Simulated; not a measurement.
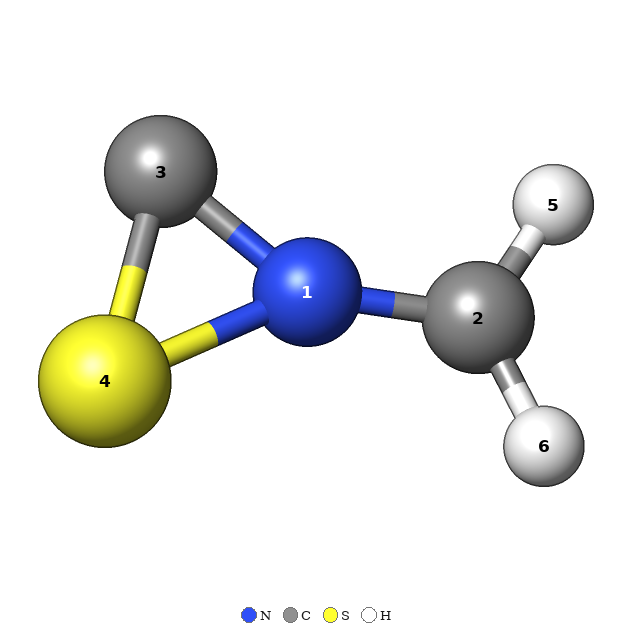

The atoms are numbered. The species has charge +1 and is a spin singlet. Computed geometry: PBE-D4/def2-SVP optimisation. No frequency run is at hand to confirm it as a minimum.

Which atoms are bonded, and how long are the bonds?

| bond | length (Å) |
| --- | --- |
| N1–C2 | 1.290 |
| N1–C3 | 1.405 |
| N1–S4 | 1.745 |
| C2–H5 | 1.108 |
| C2–H6 | 1.104 |
| C3–S4 | 1.764 |

Run time: the run behind this (6 atoms in its input) took 7 s (wall time) on 2 threads of Arm Neoverse V1. The host was shared, and the program was a development build.
